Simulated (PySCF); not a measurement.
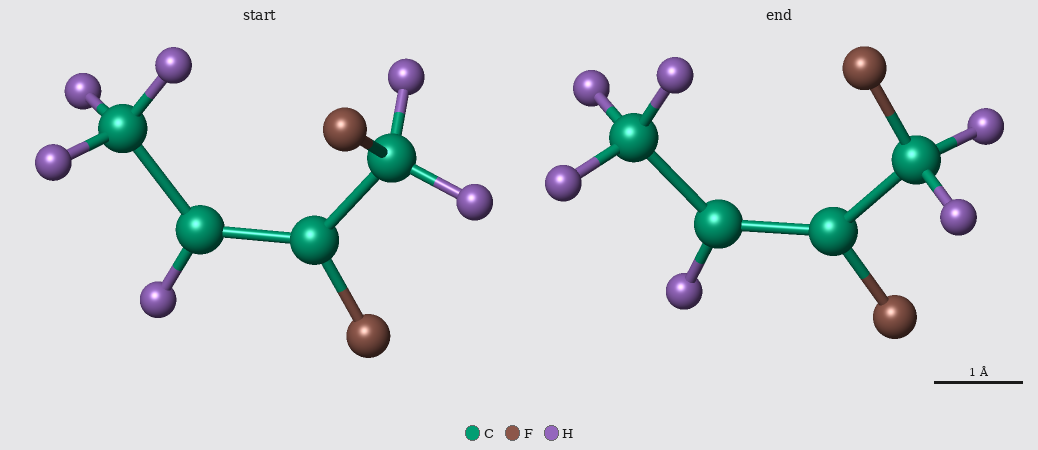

The structure of C$_{4}$H$_{6}$F$_{2}$ before (left) and after (right) a relaxation, at one scale.

Style: ball-and-stick. Shown at a tilt.

The start comes from GFN2-xTB. Its atoms were then displaced at random by about 0.01 Å.

These are results of PySCF, PBE0-D3(BJ)/def2-SVP geometry optimisation, gas phase, not measurements. 

Describe what moved and what it gained.

The largest moves after the best rigid fit, 0.91 Å, are those of F and H atoms. Largest moves by element: F 0.91 Å, H 0.90 Å, C 0.18 Å. Near-neighbour distances that change, for instance: C–C 1.521 → 1.492 Å, C–H 1.080 → 1.105 Å, C–F 1.374 → 1.364 Å, C–F 1.336 → 1.346 Å. Among the angles between lasting bonds that change: F–C–C 114.5° → 107.9°, C–C–C 128.2° → 132.7°, C–C–H 112.5° → 108.5°. Among other motions, groups turn about C–C by about 50°. After 17 geometry steps the energy has fallen by 0.119 eV. The run took 75 s on 1 thread of Arm Neoverse V2 (shared host).
